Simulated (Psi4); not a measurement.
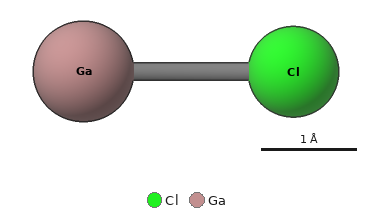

Fig. 1: The structure as given in the input (ball-and-stick view, seen on its broad side). Sticks mark near contacts. Bond lengths as drawn: Cl–Ga 2.22 Å.

# Excited-state calculation, with input and output: GaCl

System: GaCl.
Method: TDA (PBE)/def2-SVP, RKS (Psi4 1.11).

The geometry comes from this level: PBE0-D4/def2-TZVP.

**The input (input.in)**
```python
memory 1.6 GB

molecule molecule1 {
  0 1
  Cl     0.00000000     0.00000000    -0.04452195
  Ga     0.00000000     0.00000000     4.14258202
  units au
  symmetry c1
}

set basis def2-SVP
set puream true
set scf_type pk
set dft_radial_points 99
set dft_spherical_points 590
set save_jk true

from psi4.driver.procrouting.response.scf_response import tdscf_excitations
E, wfn = energy("pbe", return_wfn=True)
states = tdscf_excitations(wfn, states=1, tda=True)
```

Run on 1 thread of Intel Xeon (Granite Rapids), 12 GiB of memory available, shared host.

Run as:
```bash
psi4 input.in input.out -n 1
```

**Output**
```
Psi4 1.11 release

   => Loading Basis Set <=

    Name: DEF2-SVP
    Role: ORBITAL
    Keyword: BASIS

         ---------------------------------------------------------
                                   SCF
                              RKS Reference
                        1 Threads,   1525 MiB Core
         ---------------------------------------------------------

  ==> Geometry <==

    Molecular point group: c1
    Full point group: C_inf_v

    Geometry (in Bohr), charge = 0, multiplicity = 1:

       Center              X                  Y                   Z               Mass
    ------------   -----------------  -----------------  -----------------  -----------------
         CL           0.000000000000     0.000000000000    -2.777805826954    34.968852682000
         GA           0.000000000000     0.000000000000     1.409298143046    68.925573500000

  Running in c1 symmetry.

  Rotational constants: A = ************  B =      0.14801  C =      0.14801 [cm^-1]
  Rotational constants: A = ************  B =   4437.29110  C =   4437.29110 [MHz]
  Nuclear repulsion =  125.862649644212212

  Charge       = 0
  Multiplicity = 1
  Electrons    = 48
  Nalpha       = 24
  Nbeta        = 24

  ==> Algorithm <==

  SCF Algorithm Type is PK.
  DIIS enabled.
  MOM disabled.
  Fractional occupation disabled.
  Guess Type is SAD.
  Energy threshold   = 1.00e-06
  Density threshold  = 1.00e-06
  Integral threshold = 1.00e-12

  ==> Primary Basis <==

  Basis Set: DEF2-SVP
    Blend: DEF2-SVP
    Number of shells: 20
    Number of basis functions: 50
    Number of Cartesian functions: 54
    Spherical Harmonics?: true
    Max angular momentum: 2

  ==> DFT Potential <==

   => LibXC <=

    Version 7.1.2

   => Composite Functional: PBE <=

    PBE GGA Exchange-Correlation Functional

    Deriv               =              1
    GGA                 =           TRUE
    Meta                =          FALSE

    Exchange Hybrid     =          FALSE
    MP2 Hybrid          =          FALSE

   => Exchange Functionals <=

    1.0000     XC_GGA_X_PBE

   => Correlation Functionals <=

    1.0000     XC_GGA_C_PBE

   => LibXC Density Thresholds  <==

    XC_GGA_C_PBE:  1.00E-12
    XC_GGA_X_PBE:  1.00E-15

   => Molecular Quadrature <=

    Radial Scheme          =       TREUTLER
    Pruning Scheme         =           NONE
    Nuclear Scheme         =       TREUTLER

    Blocking Scheme        =         OCTREE
    BS radius alpha        =              1
    Pruning alpha          =              1
    Radial Points          =             99
    Spherical Points       =            590
    Total Points           =         108346
    Total Blocks           =            935
    Max Points             =            256
    Max Functions          =             49
    Weights Tolerance      =       1.00E-15

  ==> Integral Setup <==

  Using in-core PK algorithm.
   Calculation information:
      Number of atoms:                   2
      Number of AO shells:              20
      Number of primitives:             48
      Number of atomic orbitals:        54
      Number of basis functions:        50

      Integral cutoff                 1.00e-12
      Number of threads:                 1

  Performing in-core PK
  Using 1626900 doubles for integral storage.
  We computed 20022 shell quartets total.
  Whereas there are 22155 unique shell quartets.

  ==> DiskJK: Disk-Based J/K Matrices <==

    J tasked:                  Yes
    K tasked:                   No
    wK tasked:                  No
    Memory [MiB]:             1024
    Schwarz Cutoff:          1E-12

  Cached 100.0% of DFT collocation blocks in 0.118 [GiB].

  Minimum eigenvalue in the overlap matrix is 3.3185562330E-02.
  Reciprocal condition number of the overlap matrix is 1.0840877642E-02.
    Using symmetric orthogonalization.

  ==> Pre-Iterations <==

  SCF Guess: Superposition of Atomic Densities via on-the-fly atomic UHF (no occupation information).

   -------------------------
    Irrep   Nso     Nmo
   -------------------------
     A         50      50
   -------------------------
    Total      50      50
   -------------------------

  ==> Iterations <==

                        Total Energy        Delta E     RMS |[F,P]|

   @RKS iter SAD: -2380.82542382833617   -2.38083e+03   0.00000e+00
   @RKS iter   1: -2382.39091175731710   -1.56549e+00   5.08525e-02 ADIIS/DIIS
   @RKS iter   2: -2345.00149047555169    3.73894e+01   1.87617e-01 ADIIS
   @RKS iter   3: -2382.52742429910404   -3.75259e+01   6.07253e-02 ADIIS/DIIS
   @RKS iter   4: -2384.24256502563685   -1.71514e+00   2.14558e-03 ADIIS/DIIS
   @RKS iter   5: -2384.24573135636547   -3.16633e-03   1.06184e-03 ADIIS/DIIS
   @RKS iter   6: -2384.24771967014340   -1.98831e-03   5.39484e-04 ADIIS/DIIS
   @RKS iter   7: -2384.24812965162528   -4.09981e-04   6.42564e-05 DIIS
   @RKS iter   8: -2384.24813569735443   -6.04573e-06   9.93159e-06 DIIS
   @RKS iter   9: -2384.24813581909575   -1.21741e-07   1.81555e-06 DIIS
   @RKS iter  10: -2384.24813582717388   -8.07813e-09   5.65566e-08 DIIS
  Energy and wave function converged.

  ==> Post-Iterations <==

   Electrons on quadrature grid:
      Ntotal   =   47.9999997901 ; deviation = -2.099e-07

    Orbital Energies [Eh]
    ---------------------

    Doubly Occupied:

       1A   -370.913118     2A   -100.609086     3A    -45.333434
       4A    -40.189140     5A    -40.189140     6A    -40.187357
       7A     -9.144458     8A     -6.970052     9A     -6.967063
      10A     -6.967063    11A     -5.281438    12A     -3.610577
      13A     -3.610577    14A     -3.605054    15A     -0.752175
      16A     -0.743780    17A     -0.743780    18A     -0.739999
      19A     -0.739999    20A     -0.696602    21A     -0.369477
      22A     -0.268974    23A     -0.268974    24A     -0.234495

    Virtual:

      25A     -0.083746    26A     -0.083746    27A      0.006507
      28A      0.083523    29A      0.233652    30A      0.237275
      31A      0.237275    32A      0.322773    33A      0.322773
      34A      0.324711    35A      0.324711    36A      0.432912
      37A      0.604661    38A      0.743067    39A      0.743068
      40A      0.778277    41A      0.778277    42A      0.830138
      43A      0.929362    44A      0.929362    45A      1.184004
      46A      1.936831    47A      1.936832    48A      1.975746
      49A      1.975746    50A      2.036714

    Final Occupation by Irrep:
              A
    DOCC [    24 ]
    NA   [    24 ]
    NB   [    24 ]

  @RKS Final Energy: -2384.24813582717388

   => Energetics <=

    Nuclear Repulsion Energy =            125.8626496442122118
    One-Electron Energy =               -3569.8386414482597502
    Two-Electron Energy =                1162.5162443053532115
    DFT Exchange-Correlation Energy =    -102.7883883284792432
    Empirical Dispersion Energy =           0.0000000000000000
    VV10 Nonlocal Energy =                  0.0000000000000000
    Total Energy =                      -2384.2481358271738827

Computation Completed

Properties will be evaluated at   0.000000,   0.000000,   0.000000 [a0]

Properties computed using the SCF density matrix

 Multipole Moments:

 ------------------------------------------------------------------------------------
     Multipole            Electronic (a.u.)      Nuclear  (a.u.)        Total (a.u.)
 ------------------------------------------------------------------------------------

 L = 1.  Multiply by 2.5417464519 to convert [e a0] to [Debye]
 Dipole X            :          0.0000000            0.0000000            0.0000000
 Dipole Y            :          0.0000000            0.0000000            0.0000000
 Dipole Z            :          4.2370865           -3.5344566            0.7026299
 Magnitude           :                                                    0.7026299

 ------------------------------------------------------------------------------------

	total time  =          2 seconds =       0.03 minutes

******************************************************************************************
**********                               WARNING                                **********
**********       The names of excited state variables changed between 1.5       **********
**********     and 1.6. For a quick solution, remove the symmetry specifier     **********
**********   from the variable name. For full details, see 'Notes on Psivars'   **********
**********                        in the documentation.                         **********
******************************************************************************************

         ---------------------------------------------------------
                         TDSCF excitation energies
         ---------------------------------------------------------

  ==> Options <==

     Residual threshold  : 1.0000e-04
     Initial guess       : denominators
     Reference           : RHF
     Solver type         : TDA (Davidson)

  ==> Requested Excitations <==

      1 singlet states with A symmetry

  ==> Seeking the lowest 1 singlet states with A symmetry

                         Generalized Davidson Solver

  ==> Options <==

    Max number of iterations        = 60
    Eigenvector tolerance           = 1.0000e-04
    Max number of expansion vectors = 200

  => Iterations <=
                           Max[D[value]]     Max[|R|]   # vectors
  DavidsonSolver iter   1:   1.87270e-01  1.31487e-02      4
  DavidsonSolver iter   2:   1.97165e-03  9.53328e-03      5
  DavidsonSolver iter   3:   6.95962e-05  1.39897e-04      6
  DavidsonSolver iter   4:   1.29816e-08  2.23195e-06      7      Converged

******************************************************************************************
**********                               WARNING                                **********
**********  Length-gauge rotatory strengths are **NOT** gauge-origin invariant  **********
******************************************************************************************

                                    Excitation Energy         Total Energy        Oscillator Strength             Rotatory Strength
     #   Sym: GS->ES (Trans)        au              eV              au          au (length)    au (velocity)    au (length)    au (velocity)
    ---- -------------------- --------------- --------------- --------------- --------------- --------------- --------------- ---------------
     1        A->A (1 A)       0.18523         5.04032        -2384.06291      0.0000          0.0000         -0.0000         -0.0000

Contributing excitations
Only contributions with abs(coeff) > 1.00e-01 will be printed:

Excited State    1 (1 A):   0.18523 au   245.98 nm f = 0.0000
  Sums of squares: Xssq =  1.000000e+00
     22a  ->  26a    -0.706287 (49.884%)
     23a  ->  25a     0.706287 (49.884%)

******************************************************************************************
**********                               WARNING                                **********
**********       The names of excited state variables changed between 1.5       **********
**********     and 1.6. For a quick solution, remove the symmetry specifier     **********
**********   from the variable name. For full details, see 'Notes on Psivars'   **********
**********                        in the documentation.                         **********
******************************************************************************************

    Psi4 run time: 0:00:02.77
```

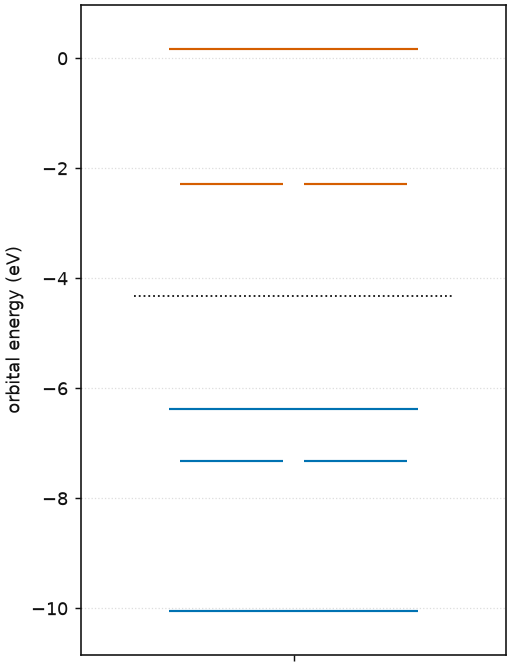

Fig. 2: Orbital energies near the frontier; the dotted line parts filled from empty levels, and levels within 0.02 eV of each other stand side by side. Highest filled −6.38 eV, lowest empty −2.28 eV, 4.10 eV apart.

**Key numbers**

```json
{"quantity": "outcome", "value": "converged"}
{"quantity": "total energy", "value": "−2384.248136 hartree"}
{"quantity": "basis functions", "value": "50"}
{"quantity": "HOMO", "value": "−6.38 eV"}
{"quantity": "LUMO", "value": "−2.28 eV"}
{"quantity": "dipole moment", "value": "1.79 D"}
{"quantity": "lowest excitation", "value": "5.04 eV"}
{"quantity": "wall time", "value": "3.6 s"}
{"quantity": "peak memory", "value": "0.35 GiB"}
```
